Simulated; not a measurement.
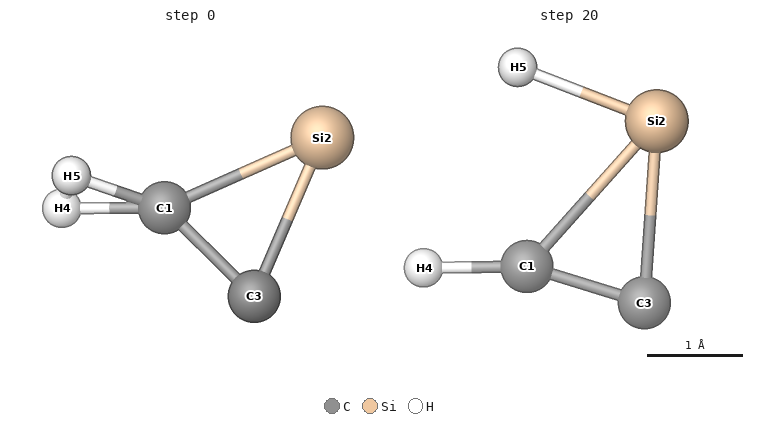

The structure of C₂H₂Si before (left) and after (right) a relaxation, at one scale.

A ball-and-stick model, seen face on.

All numbers below come from RKS PBE-D4/def2-SVP. Settings: force threshold 0.03 eV/Å; at most 250 steps.

**What changed between the two?**

The energy falls by 816.6 kJ/mol in 17 accepted moves (20 points after the start). Largest force component: 35 eV/Å at the start, 0.027 eV/Å at the end. The line search rejected the trial steps at points 6, 16, 19 of the run, counted from 0. The atom that moves furthest after the best rigid fit is H5 (1.34 Å). By element the largest moves are H 1.34 Å, C 0.64 Å, Si 0.54 Å. Near-neighbour distances that change, for instance: H4–H5 0.475 → 2.353 Å, Si2–H5 2.676 → 1.571 Å, C1–H5 1.060 → 2.113 Å, C1–Si2 1.819 → 2.072 Å. New bonds form, among them: Si2–H5 (2.68 → 1.57 Å). Bonds break, among them: C1–H5 (1.06 → 2.11 Å), H4–H5 (0.47 → 2.35 Å). Among the angles between lasting bonds that change: C3–C1–H4 135.3° → 161.9°, Si2–C1–H4 156.2° → 132.5°, C1–C3–Si2 68.4° → 77.0°. The run took 12 s on 2 threads of Arm Neoverse V2, on a shared host.
